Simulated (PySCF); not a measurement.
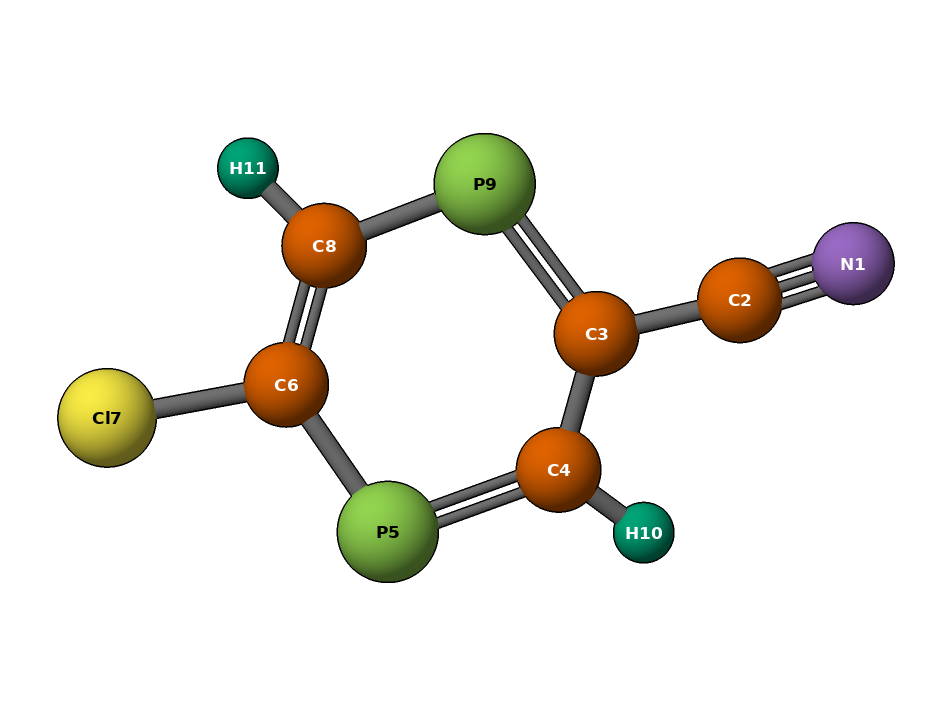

The questions are on isotropic NMR shieldings of the P atoms. Geometry: a frame of a GFN2-xTB molecular-dynamics simulation, not a minimum. Level of theory: GIAO PBE0/pcSseg-1 NMR shielding, non-relativistic, gas phase (PySCF 2.14.0).

List the isotropic NMR shieldings of the P atoms.

```
atom  σ (ppm)
  P5     59.5
  P9     −5.4
```

Timing: the PBE0/pcSseg-1 NMR shielding run behind this (11 atoms in its input) took 20 s of wall time on one thread (processor not recorded).
